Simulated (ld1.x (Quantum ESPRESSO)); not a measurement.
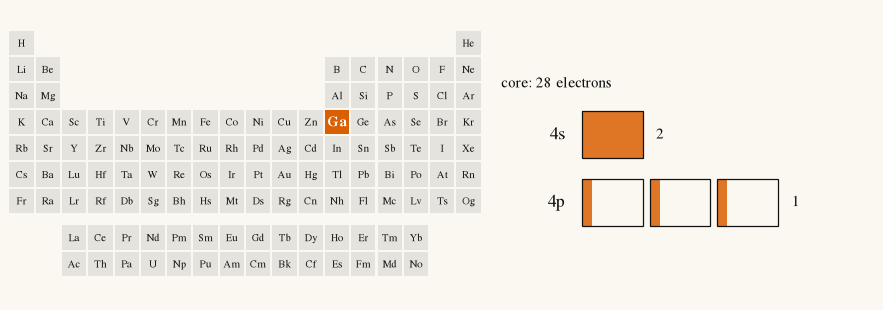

Left, the place of gallium in the periodic table; right, the valence shells of the reference configuration: a box for each of the 2l + 1 orbitals, shaded by the share of the shell that is filled, with the electron count at the right.

Ga: pseudopotential generation (part 1 of 2)

System: gallium (Ga, Z = 31), core [Ar] 3d10, reference valence 4s2 4p1, valence charge 3.
Method: ultrasoft potential, PBE, scalar-relativistic, made with ld1.x (Quantum ESPRESSO) 7.5.

Input file:
```
 &input
   title='Ga', zed=31., rel=1, dft='PBE', iswitch=3,
   config='[Ar] 3d10 4s2 4p1 4d-2',
   nld=3, rlderiv=3.10, eminld=-3.0, emaxld=5.0, deld=0.02
 /
 &inputp
   pseudotype=3, tm=.true., lloc=-1, rcloc=2.25,
   nlcc=.true., new_core_ps=.true., rcore=1.10,
   file_pseudopw='Ga.UPF', file_wfcaegen='ae.wfc', file_wfcncgen='nc.wfc', file_beta='beta', file_chi='chi', file_wfcusgen='us.wfc'
 /
6
4S  1  0   2.00   0.00  1.45  1.95  0.0
4S  1  0   0.00   1.05  1.45  1.95  0.0
4P  2  1   1.00   0.00  2.10  2.45  0.0
4P  2  1   0.00   1.80  2.10  2.45  0.0
4D  3  2  -2.00   0.45  1.50  2.84  0.0
4D  3  2  -2.00   1.00  1.50  2.84  0.0
 &test
   configts(1)='4s2 4p1'
 /
```

Input of the test run:
```
 &input
   title='Ga', zed=31., rel=1, dft='PBE', iswitch=2,
   config='[Ar] 3d10 4s2 4p1 4d-2'
 /
 &test
   file_pseudo='Ga.UPF', nconf=8,
   configts(1)='4s2 4p1',
   configts(2)='4s2 4p0',
   configts(3)='4s1 4p0',
   configts(4)='4s2 4p0.5',
   configts(5)='4s2 4p1.3',
   configts(6)='4s1 4p1',
   configts(7)='4s1 4p2',
   configts(8)='4s0 4p3'
 /
```

Command:
```bash
ld1.x < Ga.in > Ga.out
```

Output:
```
     Program LD1 v.7.5
     --------------------------- All-electron run ----------------------------

     Ga
     scalar relativistic calculation

     atomic number is 31.00
     dft =PBE   lsd =0 sic =0 latt =0  beta=0.20 tr2=1.0E-14
     Exchange-correlation= PBE
                           (   1   4   3   4   0   0   0)
     mesh =1205 r(mesh) = 101.09016 a.u. xmin = -7.00 dx = 0.01250
     1 Ry =  13.60569312 eV, c = 137.03599908

     n l     nl                  e(Ry)          e(Ha)          e(eV)
     1 0     1S 1( 2.00)      -751.8885      -375.9443    -10229.9645
     2 0     2S 1( 2.00)       -92.7792       -46.3896     -1262.3250
     2 1     2P 1( 6.00)       -80.7630       -40.3815     -1098.8366
     3 0     3S 1( 2.00)       -10.8870        -5.4435      -148.1258
     3 1     3P 1( 6.00)        -7.2660        -3.6330       -98.8592
     3 2     3D 1(10.00)        -1.4078        -0.7039       -19.1544
     4 0     4S 1( 2.00)        -0.6577        -0.3288        -8.9483
     4 1     4P 1( 1.00)        -0.1896        -0.0948        -2.5791

     final scf error:  1.8E-15 reached in  28 iterations

     Etot =   -3887.879138 Ry,   -1943.939569 Ha,  -52897.290452 eV

     Ekin =    3953.977613 Ry,    1976.988806 Ha,   53796.606017 eV
     Encl =   -9369.232565 Ry,   -4684.616282 Ha, -127474.903073 eV
     Eh   =    1678.315257 Ry,     839.157629 Ha,   22834.642352 eV
     Exc  =    -150.939443 Ry,     -75.469722 Ha,   -2053.635748 eV

     normalization and overlap integrals

     s(1S/1S) =  1.000000  <r> =   0.0486  <r2> =    0.0032  r(max) =   0.0319
     s(2S/2S) =  1.000000  <r> =   0.2178  <r2> =    0.0560  r(max) =   0.1833
     s(2P/2P) =  1.000000  <r> =   0.1907  <r2> =    0.0446  r(max) =   0.1464
     s(3S/3S) =  1.000000  <r> =   0.6518  <r2> =    0.4906  r(max) =   0.5647
     s(3P/3P) =  1.000000  <r> =   0.6791  <r2> =    0.5442  r(max) =   0.5647
     s(3D/3D) =  1.000000  <r> =   0.8106  <r2> =    0.8629  r(max) =   0.5305
     s(4S/4S) =  1.000000  <r> =   2.3423  <r2> =    6.3902  r(max) =   1.8984
     s(4P/4P) =  1.000000  <r> =   3.4262  <r2> =   14.2371  r(max) =   2.5307

     ------------------------ End of All-electron run ------------------------

     --------------------- Generating US pseudopotential ---------------------

      Generating local potential from pseudized AE potential:
      Matching radius rcloc =   2.2500

      Local pseudo, rcloc= 2.261 Estimated cut-off energy=     4.75 Ry

      Computing core charge for nlcc:

       r > 1.11 : true rho core
      Core charge pseudized with two Bessel functions
      Integrated core pseudo-charge :  15.87

      Wfc   4S  rcut= 1.442  Using Troullier-Martins method
      Wfc-us  4S rcutus= 1.946  Estimated cut-off energy=    11.82 Ry

      Wfc   4S  rcut= 1.442  Using Troullier-Martins method
      Wfc-us  4S rcutus= 1.946  Estimated cut-off energy=    15.21 Ry

      Wfc   4P  rcut= 2.098  Using Troullier-Martins method
      Wfc-us  4P rcutus= 2.438  Estimated cut-off energy=    12.52 Ry

      Wfc   4P  rcut= 2.098  Using Troullier-Martins method
      Wfc-us  4P rcutus= 2.438  Estimated cut-off energy=    19.10 Ry

      Wfc   4D  rcut= 1.516  Using Troullier-Martins method
      Wfc-us  4D rcutus= 2.832  Estimated cut-off energy=    13.22 Ry

      Wfc   4D  rcut= 1.516  Using Troullier-Martins method
      Wfc-us  4D rcutus= 2.832  Estimated cut-off energy=    13.98 Ry

     ------------------- End of pseudopotential generation -------------------

     --------------------------- All-electron run ----------------------------

     Ga
     scalar relativistic calculation

     atomic number is 31.00
     dft =PBE   lsd =0 sic =0 latt =0  beta=0.20 tr2=1.0E-14
     Exchange-correlation= PBE
                           (   1   4   3   4   0   0   0)
     mesh =1205 r(mesh) = 101.09016 a.u. xmin = -7.00 dx = 0.01250
     1 Ry =  13.60569312 eV, c = 137.03599908

     n l     nl                  e(Ry)          e(Ha)          e(eV)
     1 0     1S 1( 2.00)      -751.8885      -375.9443    -10229.9645
     2 0     2S 1( 2.00)       -92.7792       -46.3896     -1262.3250
     2 1     2P 1( 6.00)       -80.7630       -40.3815     -1098.8366
     3 0     3S 1( 2.00)       -10.8870        -5.4435      -148.1258
     3 1     3P 1( 6.00)        -7.2660        -3.6330       -98.8592
     3 2     3D 1(10.00)        -1.4078        -0.7039       -19.1544
     4 0     4S 1( 2.00)        -0.6577        -0.3288        -8.9483
     4 1     4P 1( 1.00)        -0.1896        -0.0948        -2.5791

     final scf error:  1.8E-15 reached in  28 iterations

     Etot =   -3887.879138 Ry,   -1943.939569 Ha,  -52897.290452 eV

     Ekin =    3953.977613 Ry,    1976.988806 Ha,   53796.606017 eV
     Encl =   -9369.232565 Ry,   -4684.616282 Ha, -127474.903073 eV
     Eh   =    1678.315257 Ry,     839.157629 Ha,   22834.642352 eV
     Exc  =    -150.939443 Ry,     -75.469722 Ha,   -2053.635748 eV

     normalization and overlap integrals

     s(1S/1S) =  1.000000  <r> =   0.0486  <r2> =    0.0032  r(max) =   0.0319
     s(2S/2S) =  1.000000  <r> =   0.2178  <r2> =    0.0560  r(max) =   0.1833
     s(2P/2P) =  1.000000  <r> =   0.1907  <r2> =    0.0446  r(max) =   0.1464
     s(3S/3S) =  1.000000  <r> =   0.6518  <r2> =    0.4906  r(max) =   0.5647
     s(3P/3P) =  1.000000  <r> =   0.6791  <r2> =    0.5442  r(max) =   0.5647
     s(3D/3D) =  1.000000  <r> =   0.8106  <r2> =    0.8629  r(max) =   0.5305
     s(4S/4S) =  1.000000  <r> =   2.3423  <r2> =    6.3902  r(max) =   1.8984
     s(4P/4P) =  1.000000  <r> =   3.4262  <r2> =   14.2371  r(max) =   2.5307

     ------------------------ End of All-electron run ------------------------

     Computing logarithmic derivative in   3.11050
     Computing logarithmic derivative in   3.11050
     Computing the partial wave expansion
     R is outside the sphere for l=    0 j= 0.00
     R is outside the sphere for l=    0 j= 0.00
     R is outside the sphere for l=    1 j= 0.00
     R is outside the sphere for l=    1 j= 0.00
     R is outside the sphere for l=    2 j= 0.00
     R is outside the sphere for l=    2 j= 0.00

     ---------------------- Testing the pseudopotential ----------------------

     Ga
     scalar relativistic calculation

     atomic number is 31.00   valence charge is  3.00
     dft =PBE   lsd =0 sic =0 latt =0  beta=0.20 tr2=1.0E-14
     mesh =1205 r(mesh) = 101.09016 xmin = -7.00 dx = 0.01250

     n l     nl             e AE (Ry)        e PS (Ry)    De AE-PS (Ry)
     1 0     4S   1( 2.00)       -0.65769       -0.65769        0.00000
     2 1     4P   1( 1.00)       -0.18956       -0.18956        0.00000

     eps = 3.4E-16  iter =  3

     Etot =   -3887.879138 Ry,   -1943.939569 Ha,  -52897.290452 eV
     Etotps =   -39.620274 Ry,     -19.810137 Ha,    -539.061284 eV

     Ekin =       1.456554 Ry,       0.728277 Ha,      19.817433 eV
     Encl =      -7.711317 Ry,      -3.855659 Ha,    -104.917818 eV
     Ehrt =       3.051644 Ry,       1.525822 Ha,      41.519736 eV
     Ecxc =     -37.092046 Ry,     -18.546023 Ha,    -504.662996 eV
     (Ecc =     -35.298782 Ry,     -17.649391 Ha,    -480.264402 eV)
     Epseu=       0.674891 Ry,       0.337446 Ha,       9.182360 eV

     ---------------------- End of pseudopotential test ----------------------
```

Output of the test run (extracts):
```
     ---------------------- Testing the pseudopotential ----------------------

     Ga
     scalar relativistic calculation

     atomic number is 31.00   valence charge is  3.00
     dft =PBE   lsd =0 sic =0 latt =0  beta=0.20 tr2=1.0E-14
     mesh =1205 r(mesh) = 101.09016 xmin = -7.00 dx = 0.01250

     n l     nl             e AE (Ry)        e PS (Ry)    De AE-PS (Ry)
     1 0     4S   1( 2.00)       -0.65769       -0.65769        0.00000
     2 1     4P   1( 1.00)       -0.18956       -0.18956        0.00000

     eps = 3.4E-16  iter =  3

     Etot =   -3887.879138 Ry,   -1943.939569 Ha,  -52897.290452 eV
     Etotps =   -39.620274 Ry,     -19.810137 Ha,    -539.061284 eV

     Ekin =       1.456554 Ry,       0.728277 Ha,      19.817433 eV
     Encl =      -7.711317 Ry,      -3.855659 Ha,    -104.917818 eV
     Ehrt =       3.051644 Ry,       1.525822 Ha,      41.519736 eV
     Ecxc =     -37.092046 Ry,     -18.546023 Ha,    -504.662996 eV
     (Ecc =     -35.298782 Ry,     -17.649391 Ha,    -480.264402 eV)
     Epseu=       0.674891 Ry,       0.337446 Ha,       9.182360 eV

     ---------------------- End of pseudopotential test ----------------------

     ---------------------- Testing the pseudopotential ----------------------

     Ga
     scalar relativistic calculation

     atomic number is 31.00   valence charge is  3.00
     dft =PBE   lsd =0 sic =0 latt =0  beta=0.20 tr2=1.0E-14
     mesh =1205 r(mesh) = 101.09016 xmin = -7.00 dx = 0.01250

     n l     nl             e AE (Ry)        e PS (Ry)    De AE-PS (Ry)
     1 0     4S   1( 2.00)       -1.20034       -1.20443        0.00409
     2 1     4P   1( 0.00)       -0.66647       -0.66899        0.00252

     eps = 9.3E-17  iter =  6

     Etot =   -3887.461073 Ry,   -1943.730537 Ha,  -52891.602393 eV
     Etotps =   -39.201301 Ry,     -19.600651 Ha,    -533.360878 eV
     dEtot_ae =       0.418065 Ry
     dEtot_ps =       0.418972 Ry,   Delta E=      -0.000907 Ry

     Ekin =       1.004887 Ry,       0.502443 Ha,      13.672180 eV
     Encl =      -5.836911 Ry,      -2.918456 Ha,     -79.415224 eV
     Ehrt =       1.627813 Ry,       0.813907 Ha,      22.147529 eV
     Ecxc =     -36.714391 Ry,     -18.357196 Ha,    -499.524740 eV
     (Ecc =     -35.298782 Ry,     -17.649391 Ha,    -480.264402 eV)
     Epseu=       0.717301 Ry,       0.358650 Ha,       9.759377 eV

     ---------------------- End of pseudopotential test ----------------------

     ---------------------- Testing the pseudopotential ----------------------

     Ga
     scalar relativistic calculation

     atomic number is 31.00   valence charge is  3.00
     dft =PBE   lsd =0 sic =0 latt =0  beta=0.20 tr2=1.0E-14
     mesh =1205 r(mesh) = 101.09016 xmin = -7.00 dx = 0.01250

     n l     nl             e AE (Ry)        e PS (Ry)    De AE-PS (Ry)
     1 0     4S   1( 1.00)       -1.91606       -1.93944        0.02338  !
     2 1     4P   1( 0.00)       -1.30377       -1.31964        0.01587  !

     eps = 6.3E-15  iter =  5

     Etot =   -3885.908206 Ry,   -1942.954103 Ha,  -52870.474558 eV
     Etotps =   -37.635566 Ry,     -18.817783 Ha,    -512.057962 eV
     dEtot_ae =       1.970932 Ry
     dEtot_ps =       1.984708 Ry,   Delta E=      -0.013776 Ry

     Ekin =       0.603863 Ry,       0.301932 Ha,       8.215975 eV
     Encl =      -3.061584 Ry,      -1.530792 Ha,     -41.654970 eV
     Ehrt =       0.435333 Ry,       0.217666 Ha,       5.923004 eV
     Ecxc =     -36.037556 Ry,     -18.018778 Ha,    -490.315929 eV
     (Ecc =     -35.298782 Ry,     -17.649391 Ha,    -480.264402 eV)
     Epseu=       0.424378 Ry,       0.212189 Ha,       5.773958 eV

     ---------------------- End of pseudopotential test ----------------------

     ---------------------- Testing the pseudopotential ----------------------

     Ga
     scalar relativistic calculation

     atomic number is 31.00   valence charge is  3.00
     dft =PBE   lsd =0 sic =0 latt =0  beta=0.20 tr2=1.0E-14
     mesh =1205 r(mesh) = 101.09016 xmin = -7.00 dx = 0.01250

     n l     nl             e AE (Ry)        e PS (Ry)    De AE-PS (Ry)
     1 0     4S   1( 2.00)       -0.91338       -0.91461        0.00123
     2 1     4P   1( 0.50)       -0.41320       -0.41386        0.00066

     eps = 2.3E-15  iter =  6

     Etot =   -3887.729917 Ry,   -1943.864958 Ha,  -52895.260192 eV
     Etotps =   -39.470910 Ry,     -19.735455 Ha,    -537.029094 eV
     dEtot_ae =       0.149221 Ry
     dEtot_ps =       0.149363 Ry,   Delta E=      -0.000142 Ry

     Ekin =       1.278753 Ry,       0.639376 Ha,      17.398319 eV
     Encl =      -6.847311 Ry,      -3.423655 Ha,     -93.162408 eV
     Ehrt =       2.321946 Ry,       1.160973 Ha,      31.591681 eV
     Ecxc =     -36.919282 Ry,     -18.459641 Ha,    -502.312421 eV
     (Ecc =     -35.298782 Ry,     -17.649391 Ha,    -480.264402 eV)
     Epseu=       0.694984 Ry,       0.347492 Ha,       9.455735 eV

     ---------------------- End of pseudopotential test ----------------------

     ---------------------- Testing the pseudopotential ----------------------

     Ga
     scalar relativistic calculation

     atomic number is 31.00   valence charge is  3.00
     dft =PBE   lsd =0 sic =0 latt =0  beta=0.20 tr2=1.0E-14
     mesh =1205 r(mesh) = 101.09016 xmin = -7.00 dx = 0.01250

     n l     nl             e AE (Ry)        e PS (Ry)    De AE-PS (Ry)
     1 0     4S   1( 2.00)       -0.52577       -0.52557       -0.00020
     2 1     4P   1( 1.30)       -0.07511       -0.07505       -0.00006

     eps = 3.2E-15  iter =  6

     Etot =   -3887.918382 Ry,   -1943.959191 Ha,  -52897.824395 eV
     Etotps =   -39.659508 Ry,     -19.829754 Ha,    -539.595094 eV
     dEtot_ae =      -0.039244 Ry
     dEtot_ps =      -0.039234 Ry,   Delta E=      -0.000010 Ry

     Ekin =       1.516767 Ry,       0.758383 Ha,      20.636660 eV
     Encl =      -8.139356 Ry,      -4.069678 Ha,    -110.741581 eV
     Ehrt =       3.472286 Ry,       1.736143 Ha,      47.242863 eV
     Ecxc =     -37.174545 Ry,     -18.587273 Ha,    -505.785458 eV
     (Ecc =     -35.298782 Ry,     -17.649391 Ha,    -480.264402 eV)
     Epseu=       0.665341 Ry,       0.332670 Ha,       9.052422 eV
```

(Continued in part 2.) Outcome of the run: generated.

The run behind this took 1.2 s (wall time) on one thread (processor not recorded).
